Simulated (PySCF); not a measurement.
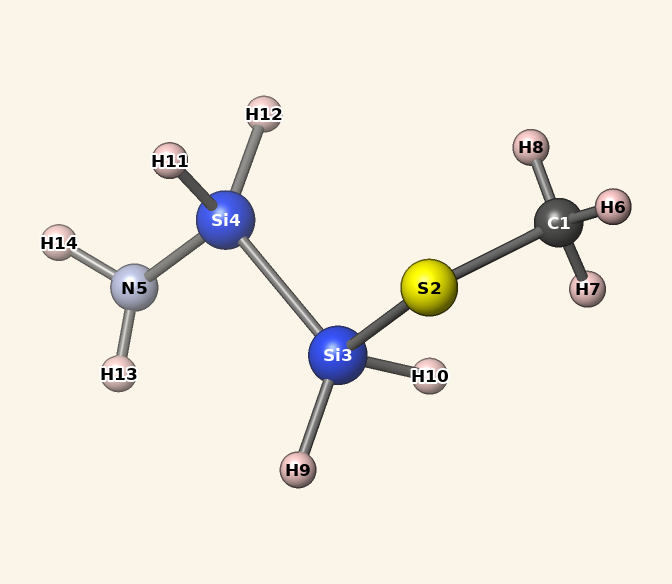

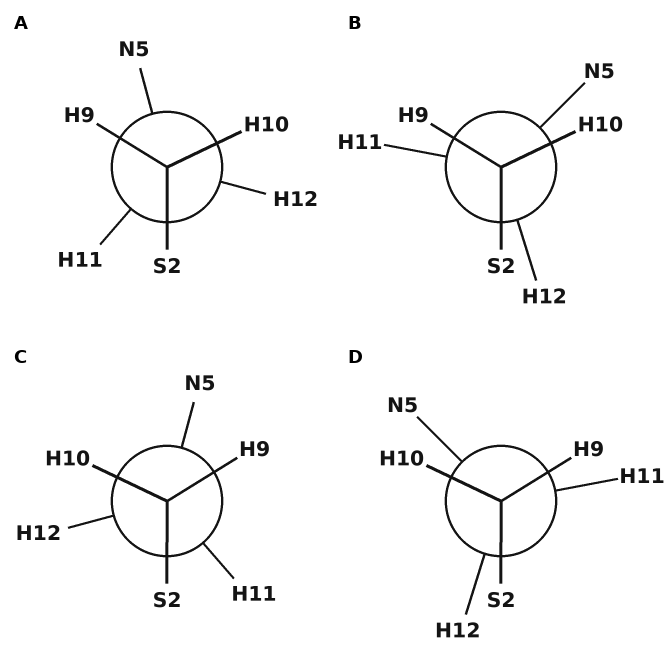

Depth is shown by fading: the farther an atom, the more it takes the colour of the background. Bonds that would overlap in a projection are set slightly apart. Geometry: a frame of a GFN2-xTB molecular-dynamics simulation, not a minimum.

Q: Which Newman projection shows the view along Si3–Si4, with Si3 in front?

A: C. The torsion angle S2–Si3–Si4–N5 is −165°, antiperiplanar (anti).

The PBE0/pcSseg-1 NMR shielding run behind this (14 atoms in its input) took 10 s of wall time on one thread of Arm Neoverse V2, with a peak memory of 0.73 GiB. The host was shared with other jobs, which can slow a run.
